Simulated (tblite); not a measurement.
**CH$_{7}$F$_{2}$PSi$_{2}$: geometry relaxation (part 1 of 4)**

- system: CH$_{7}$F$_{2}$PSi$_{2}$, SMILES FC(F)[SiH2]P[SiH3]
- method: GFN2-xTB geometry optimisation, gas phase (tblite 0.8.0)

It belongs to a series of runs on one base structure; here: H on Si replaced by CHF2.

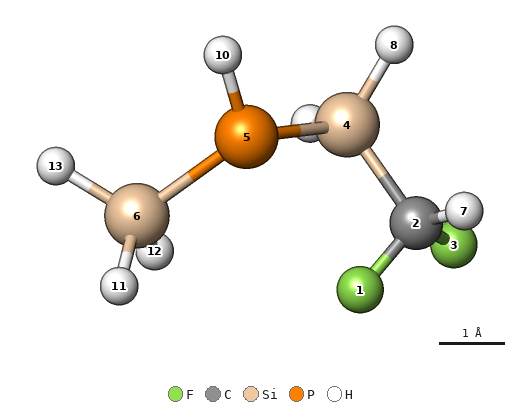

Fig. 1: The starting structure (ball-and-stick view, seen at a tilt; atoms are numbered from 1 in the order of the input).

The input:
```
{"job": {"kind": "relax", "xc": "GFN2-xTB", "basis": "xTB"}, "charge": 0, "multiplicity": 1}
F     -0.925800     1.745400     0.529600
C     -1.975400     0.830000     0.406700
F     -2.859700     1.321100    -0.490700
Si    -1.194500    -0.757000    -0.213700
P      0.796700    -0.850200     0.776500
Si     2.318600     0.280300    -0.331600
H     -2.439100     0.632100     1.397200
H     -1.930500    -1.949100     0.210100
H     -1.081000    -0.698900    -1.664600
H      1.180300    -2.192400     1.107500
H      3.005300     1.250100     0.554400
H      1.699400     0.973100    -1.459500
H      3.401300    -0.583900    -0.839500
```

The first line tells a small driver script what to run in tblite; the rest is the geometry in Å.

Launched with:
```bash
OMP_NUM_THREADS=1 python <driver script> task.json out
```

The program's output:
```
step      E/eV     max force
  0    -574.89929    2.268
  1    -575.05135    1.347
  2    -575.22719    1.126
  3    -575.29167    1.053
  4    -575.34514    0.569
  5    -575.36799    0.502
  6    -575.40084    0.564
  7    -575.42039    0.519
  8    -575.44292    0.410
  9    -575.45682    0.274
 10    -575.46543    0.214
 11    -575.47095    0.194
 12    -575.47547    0.175
 13    -575.47971    0.208
 14    -575.48461    0.270
 15    -575.49038    0.318
 16    -575.49597    0.287
 17    -575.49921    0.173
 18    -575.50057    0.079
 19    -575.50151    0.123
 20    -575.50274    0.134
 21    -575.50416    0.112
 22    -575.50536    0.104
 23    -575.50609    0.064
 24    -575.50651    0.048
 25    -575.50684    0.048
 26    -575.50715    0.050
 27    -575.50750    0.065
 28    -575.50800    0.076
 29    -575.50873    0.072
 30    -575.50958    0.090
 31    -575.51033    0.078
 32    -575.51085    0.073
 33    -575.51120    0.067
 34    -575.51160    0.056
 35    -575.51213    0.071
 36    -575.51274    0.074
 37    -575.51330    0.066
 38    -575.51370    0.056
 39    -575.51400    0.049
 40    -575.51424    0.044
 41    -575.51442    0.037
 42    -575.51456    0.037
 43    -575.51471    0.038
 44    -575.51492    0.039
 45    -575.51524    0.064
 46    -575.51562    0.069
 47    -575.51592    0.043
 48    -575.51611    0.034
 49    -575.51628    0.040
 50    -575.51659    0.071
 51    -575.51740    0.114
 52    -575.51884    0.138
 53    -575.52076    0.115
 54    -575.52243    0.100
 55    -575.52398    0.076
 56    -575.52483    0.087
 57    -575.52559    0.092
 58    -575.52630    0.112
 59    -575.52742    0.086
 60    -575.52874    0.065
 61    -575.52943    0.062
 62    -575.52986    0.047
 63    -575.53005    0.029
 64    -575.53018    0.029
 65    -575.53038    0.036
 66    -575.53067    0.042
 67    -575.53098    0.041
 68    -575.53117    0.030
 69    -575.53128    0.047
 70    -575.53136    0.029
 71    -575.53149    0.025
 72    -575.53165    0.036
 73    -575.53183    0.038
 74    -575.53198    0.035
 75    -575.53210    0.030
 76    -575.53224    0.024
 77    -575.53239    0.028
 78    -575.53255    0.026
 79    -575.53270    0.036
 80    -575.53286    0.039
 81    -575.53314    0.051
 82    -575.53370    0.084
 83    -575.53476    0.112
 84    -575.53626    0.113
 85    -575.53690    0.135
 86    -575.53740    0.135
 87    -575.53878    0.073
 88    -575.53909    0.070
 89    -575.53971    0.068
 90    -575.54066    0.081
 91    -575.54206    0.087
 92    -575.54328    0.125
 93    -575.54108    0.222
 94    -575.54422    0.042
 95    -575.54447    0.058
 96    -575.54498    0.064
 97    -575.54533    0.064
 98    -575.54619    0.058
 99    -575.54661    0.068
100    -575.54710    0.054
101    -575.54737    0.038
102    -575.54755    0.033
103    -575.54771    0.044
104    -575.54794    0.052
105    -575.54827    0.056
106    -575.54862    0.052
107    -575.54892    0.038
108    -575.54881    0.063
109    -575.54911    0.035
110    -575.54919    0.027
111    -575.54930    0.026
112    -575.54953    0.044
113    -575.54979    0.029
114    -575.55032    0.043
115    -575.55058    0.043
116    -575.55079    0.036
117    -575.55088    0.081
118    -575.55112    0.042
119    -575.55138    0.037
120    -575.55179    0.036
121    -575.55220    0.034
122    -575.55249    0.033
123    -575.55267    0.029
124    -575.55280    0.032
125    -575.55292    0.026
126    -575.55303    0.029
127    -575.55312    0.021
128    -575.55319    0.023
129    -575.55325    0.014
130    -575.55329    0.011
131    -575.55331    0.011
132    -575.55332    0.009
```

Trajectory as extended XYZ (Å, eV, eV/Å), 61 of the 133 frames kept, from step=0 to step=132:
```
13
Properties=species:S:1:pos:R:3:forces:R:3 step=0 energy=-574.89929
F    -0.9258    1.7454    0.5296   -1.0670  -0.2150   0.1220
C    -1.9754    0.8300    0.4067    0.6250   0.2050   0.4190
F    -2.8597    1.3211   -0.4907   -0.0090   0.2560   0.4370
Si   -1.1945   -0.7570   -0.2137    1.1920  -1.8520  -0.5400
P     0.7967   -0.8502    0.7765   -0.3690  -0.3430   1.3380
Si    2.3186    0.2803   -0.3316    0.8930   0.1050  -0.3370
H    -2.4391    0.6321    1.3972    0.0040   0.8850  -0.4060
H    -1.9305   -1.9491    0.2101   -0.1410   0.1710   0.0010
H    -1.0810   -0.6989   -1.6646   -0.1890   0.0900  -0.1750
H     1.1803   -2.1924    1.1075   -0.3310   0.9290  -0.8560
H     3.0053    1.2501    0.5544   -0.3350  -0.2010  -0.0540
H     1.6994    0.9731   -1.4595   -0.0770  -0.0070   0.0320
H     3.4013   -0.5839   -0.8395   -0.1960  -0.0220   0.0200
13
Properties=species:S:1:pos:R:3:forces:R:3 step=2 energy=-575.22719
F    -0.9724    1.7437    0.5381    0.1810   0.4350   0.1520
C    -1.9437    0.8186    0.4145   -0.1090  -0.7550  -0.3550
F    -2.8582    1.3327   -0.4664    0.1560  -0.1150   0.2310
Si   -1.1376   -0.8345   -0.2353    0.3020   0.0470  -0.0120
P     0.7851   -0.8526    0.8444    0.1630   0.9600   0.5660
Si    2.3519    0.2821   -0.3439   -0.3560  -0.1240   0.1130
H    -2.4410    0.6786    1.3815   -0.0490   0.3120   0.0430
H    -1.9419   -1.9464    0.2117   -0.2670  -0.2220   0.0640
H    -1.0905   -0.6949   -1.6784   -0.0640  -0.0260  -0.2760
H     1.1645   -2.1504    1.0607    0.0130  -0.1540  -0.5660
H     2.9884    1.2411    0.5535   -0.1080   0.0150   0.1170
H     1.6956    0.9718   -1.4571   -0.0180  -0.0700   0.0650
H     3.3952   -0.5894   -0.8409    0.1560  -0.3020  -0.1410
13
Properties=species:S:1:pos:R:3:forces:R:3 step=4 energy=-575.34514
F    -0.9907    1.7608    0.5501    0.2680  -0.0670  -0.0180
C    -1.9303    0.7820    0.4047   -0.0760   0.1290   0.0460
F    -2.8492    1.3302   -0.4429    0.0460  -0.3130  -0.2040
Si   -1.0901   -0.8773   -0.2487   -0.2140   0.4980   0.1740
P     0.7871   -0.8020    0.9173    0.1860   0.4370   0.2440
Si    2.3530    0.2756   -0.3448   -0.2830  -0.1750   0.1780
H    -2.4435    0.7193    1.3742    0.0690  -0.2120   0.0820
H    -1.9613   -1.9550    0.2148    0.0060  -0.0340  -0.0690
H    -1.0992   -0.6951   -1.7003    0.0250  -0.1340  -0.0500
H     1.1563   -2.1328    0.9995    0.0380   0.0700  -0.4410
H     2.9727    1.2368    0.5597   -0.0240   0.0350   0.0820
H     1.6923    0.9670   -1.4524   -0.0130  -0.0740   0.0210
H     3.3986   -0.6089   -0.8490   -0.0290  -0.1590  -0.0450
13
Properties=species:S:1:pos:R:3:forces:R:3 step=7 energy=-575.42039
F    -0.9719    1.7579    0.5520   -0.0630  -0.1140  -0.0610
C    -1.9293    0.7839    0.4090    0.1030   0.1810   0.1360
F    -2.8408    1.2946   -0.4579    0.0000  -0.0650  -0.1340
Si   -1.0897   -0.8449   -0.2335    0.0590  -0.0640   0.0820
P     0.7995   -0.7449    0.9753   -0.2690  -0.3850  -0.0170
Si    2.3320    0.2567   -0.3279    0.2400   0.0910  -0.0360
H    -2.4365    0.7130    1.3808    0.0360  -0.0760   0.0310
H    -1.9642   -1.9569    0.2057    0.2030   0.2210  -0.1200
H    -1.0995   -0.7117   -1.7089    0.0510  -0.0920   0.2760
H     1.1555   -2.1050    0.9203   -0.0420   0.4540  -0.2480
H     2.9614    1.2358    0.5688   -0.0450  -0.0800  -0.0640
H     1.6896    0.9547   -1.4468    0.0050  -0.0970   0.0470
H     3.3896   -0.6328   -0.8544   -0.2770   0.0270   0.1090
13
Properties=species:S:1:pos:R:3:forces:R:3 step=9 energy=-575.45682
F    -0.9629    1.7517    0.5492   -0.0620   0.1460  -0.0180
C    -1.9233    0.7925    0.4178   -0.0310  -0.1480  -0.0540
F    -2.8347    1.2684   -0.4753    0.0670   0.0530   0.0750
Si   -1.0857   -0.8272   -0.2179    0.1710  -0.1720  -0.0120
P     0.7896   -0.7329    1.0064   -0.1680  -0.0620  -0.2080
Si    2.3314    0.2514   -0.3185   -0.0490   0.1120   0.0340
H    -2.4302    0.7042    1.3877   -0.0130   0.0840  -0.0090
H    -1.9521   -1.9435    0.1922    0.0950   0.0960  -0.0230
H    -1.0953   -0.7282   -1.6941    0.0770  -0.0240   0.2480
H     1.1528   -2.0596    0.8543    0.0280   0.0350  -0.1380
H     2.9524    1.2306    0.5707    0.0510   0.0110   0.0060
H     1.6883    0.9401   -1.4401   -0.0100  -0.0670   0.0120
H     3.3653   -0.6471   -0.8502   -0.1570  -0.0650   0.0860
13
Properties=species:S:1:pos:R:3:forces:R:3 step=11 energy=-575.47095
F    -0.9653    1.7567    0.5472   -0.0600   0.0810  -0.0130
C    -1.9200    0.7878    0.4190    0.0070  -0.0630  -0.0460
F    -2.8281    1.2602   -0.4776    0.0290   0.0330   0.0540
Si   -1.0722   -0.8310   -0.2121   -0.0010   0.0380   0.0230
P     0.7769   -0.7297    1.0118    0.0950   0.0830  -0.1330
Si    2.3285    0.2551   -0.3121   -0.1600   0.0410   0.0750
H    -2.4282    0.7074    1.3893   -0.0060   0.0550  -0.0260
H    -1.9426   -1.9333    0.1856   -0.0210  -0.0820   0.0570
H    -1.0890   -0.7368   -1.6753    0.0970   0.0010   0.0120
H     1.1530   -2.0368    0.8140    0.0670  -0.1580  -0.0900
H     2.9512    1.2292    0.5724    0.0950   0.0740   0.0580
H     1.6865    0.9299   -1.4369   -0.0420  -0.0080  -0.0490
H     3.3449   -0.6582   -0.8432   -0.1010  -0.0950   0.0780
13
Properties=species:S:1:pos:R:3:forces:R:3 step=13 energy=-575.47971
F    -0.9712    1.7646    0.5446   -0.0290  -0.0070  -0.0050
C    -1.9179    0.7836    0.4176    0.0240   0.1220   0.0360
F    -2.8232    1.2589   -0.4760   -0.0520   0.0030  -0.0320
Si   -1.0661   -0.8317   -0.2073   -0.1190   0.0370   0.0240
P     0.7756   -0.7277    1.0026    0.1750  -0.0810   0.0770
Si    2.3181    0.2619   -0.3043    0.0310   0.0600  -0.0130
H    -2.4274    0.7120    1.3883    0.0030   0.0060  -0.0170
H    -1.9373   -1.9325    0.1860   -0.0380  -0.1090   0.0770
H    -1.0777   -0.7412   -1.6627    0.0870   0.0150  -0.1460
H     1.1581   -2.0348    0.7878    0.0400  -0.0640  -0.0580
H     2.9578    1.2333    0.5767    0.0450   0.0320   0.0150
H     1.6825    0.9239   -1.4388   -0.0450   0.0290  -0.0550
H     3.3245   -0.6698   -0.8323   -0.1220  -0.0440   0.0970
13
Properties=species:S:1:pos:R:3:forces:R:3 step=15 energy=-575.49038
F    -0.9796    1.7758    0.5410    0.0560  -0.0010   0.0090
C    -1.9154    0.7871    0.4176   -0.0370   0.1590   0.0370
F    -2.8216    1.2583   -0.4762   -0.1020  -0.0100  -0.0810
Si   -1.0683   -0.8295   -0.1996   -0.0420  -0.0550  -0.0150
P     0.7874   -0.7328    0.9947   -0.0020  -0.2410   0.2080
Si    2.3070    0.2768   -0.2962    0.1870   0.1000  -0.1170
H    -2.4267    0.7181    1.3861   -0.0110  -0.0120   0.0320
H    -1.9336   -1.9405    0.1934    0.0000  -0.0250   0.0550
H    -1.0557   -0.7451   -1.6579    0.0510   0.0160  -0.1000
H     1.1686   -2.0402    0.7524    0.0190   0.0410  -0.0390
H     2.9705    1.2416    0.5830   -0.0280  -0.0190  -0.0570
H     1.6739    0.9192   -1.4458   -0.0150   0.0510  -0.0070
H     3.2892   -0.6881   -0.8101   -0.0770  -0.0040   0.0750
13
Properties=species:S:1:pos:R:3:forces:R:3 step=18 energy=-575.50057
F    -0.9831    1.7890    0.5379    0.0150  -0.0010  -0.0140
C    -1.9156    0.7985    0.4182   -0.0320  -0.0160  -0.0280
F    -2.8267    1.2544   -0.4826   -0.0280   0.0040  -0.0030
Si   -1.0684   -0.8304   -0.1919    0.0460   0.0080  -0.0010
P     0.7967   -0.7518    1.0074   -0.0440  -0.0510   0.0270
Si    2.3048    0.2970   -0.2940   -0.0610  -0.0490   0.0140
H    -2.4268    0.7257    1.3872   -0.0090   0.0230   0.0020
H    -1.9290   -1.9485    0.2045    0.0210   0.0500   0.0190
H    -1.0286   -0.7496   -1.6572    0.0160   0.0090   0.0410
H     1.1818   -2.0401    0.7018    0.0360  -0.0460  -0.0270
H     2.9801    1.2494    0.5849   -0.0220   0.0210  -0.0550
H     1.6639    0.9180   -1.4522    0.0120   0.0650   0.0250
H     3.2466   -0.7112   -0.7818    0.0500  -0.0170   0.0010
13
Properties=species:S:1:pos:R:3:forces:R:3 step=20 energy=-575.50274
F    -0.9816    1.7901    0.5363   -0.0540  -0.0320  -0.0350
C    -1.9185    0.8004    0.4164    0.0270  -0.0300  -0.0040
F    -2.8310    1.2538   -0.4847    0.0150   0.0050   0.0270
Si   -1.0646   -0.8303   -0.1911   -0.0150   0.0540   0.0300
P     0.7938   -0.7615    1.0147    0.0580   0.0250  -0.0310
Si    2.3016    0.2958   -0.2938   -0.0910  -0.0820   0.0540
H    -2.4277    0.7286    1.3879    0.0030   0.0270  -0.0400
H    -1.9264   -1.9449    0.2080    0.0020   0.0260   0.0170
H    -1.0234   -0.7493   -1.6545    0.0190   0.0090   0.0110
H     1.1866   -2.0427    0.6918    0.0230  -0.0700  -0.0210
H     2.9784    1.2518    0.5793   -0.0200   0.0190  -0.0400
H     1.6638    0.9242   -1.4505    0.0110   0.0410   0.0310
H     3.2448   -0.7155   -0.7776    0.0240   0.0070   0.0030
13
Properties=species:S:1:pos:R:3:forces:R:3 step=22 energy=-575.50536
F    -0.9836    1.7906    0.5311   -0.0540  -0.0080  -0.0430
C    -1.9218    0.8018    0.4133    0.0410  -0.0100   0.0200
F    -2.8367    1.2549   -0.4855    0.0360  -0.0090   0.0190
Si   -1.0616   -0.8272   -0.1883   -0.0360   0.0300   0.0320
P     0.7947   -0.7772    1.0193    0.0970   0.0170  -0.0330
Si    2.2916    0.2905   -0.2908    0.0010  -0.0340   0.0200
H    -2.4292    0.7344    1.3858    0.0000   0.0090  -0.0320
H    -1.9227   -1.9389    0.2155   -0.0210   0.0020   0.0100
H    -1.0133   -0.7472   -1.6501    0.0130   0.0090  -0.0120
H     1.1958   -2.0547    0.6799   -0.0190  -0.0250  -0.0130
H     2.9757    1.2570    0.5680   -0.0430  -0.0140  -0.0280
H     1.6640    0.9367   -1.4462    0.0090  -0.0130   0.0540
H     3.2428   -0.7203   -0.7698   -0.0250   0.0470   0.0060
13
Properties=species:S:1:pos:R:3:forces:R:3 step=24 energy=-575.50651
F    -0.9870    1.7916    0.5265    0.0080   0.0370  -0.0230
C    -1.9215    0.8020    0.4128    0.0030   0.0110   0.0080
F    -2.8371    1.2549   -0.4849    0.0110  -0.0220  -0.0150
Si   -1.0618   -0.8248   -0.1854    0.0140  -0.0190   0.0090
P     0.8001   -0.7833    1.0187    0.0220  -0.0280  -0.0050
Si    2.2872    0.2876   -0.2886    0.0420   0.0150  -0.0180
H    -2.4300    0.7375    1.3836   -0.0070  -0.0050   0.0130
H    -1.9222   -1.9366    0.2195   -0.0220   0.0020   0.0060
H    -1.0076   -0.7459   -1.6483    0.0050   0.0080   0.0090
H     1.1988   -2.0616    0.6734   -0.0310   0.0030  -0.0110
H     2.9728    1.2587    0.5622   -0.0360  -0.0080  -0.0010
H     1.6643    0.9409   -1.4416   -0.0050  -0.0210   0.0390
H     3.2397   -0.7204   -0.7656   -0.0050   0.0260  -0.0110
13
Properties=species:S:1:pos:R:3:forces:R:3 step=26 energy=-575.50715
F    -0.9885    1.7946    0.5226    0.0190   0.0340  -0.0040
C    -1.9203    0.8025    0.4134   -0.0050   0.0150  -0.0050
F    -2.8358    1.2522   -0.4859   -0.0060  -0.0260  -0.0250
Si   -1.0604   -0.8246   -0.1827    0.0240  -0.0180   0.0040
P     0.8044   -0.7866    1.0194   -0.0210  -0.0250   0.0000
Si    2.2876    0.2866   -0.2879    0.0090   0.0100  -0.0030
H    -2.4305    0.7389    1.3833    0.0040   0.0030   0.0180
H    -1.9235   -1.9350    0.2213   -0.0150   0.0050   0.0050
H    -1.0043   -0.7452   -1.6463    0.0040   0.0060   0.0230
H     1.1977   -2.0632    0.6662   -0.0190  -0.0160  -0.0110
H     2.9684    1.2591    0.5599   -0.0040   0.0260   0.0350
H     1.6637    0.9406   -1.4364   -0.0280  -0.0020  -0.0070
H     3.2372   -0.7194   -0.7645    0.0370  -0.0110  -0.0310
```

The GFN2-xTB geometry optimisation behind this (13 atoms in its input) needed 0.77 s (wall time) on one thread of Arm Neoverse V2, with a peak memory of 0.18 GiB. The host was shared with other jobs.
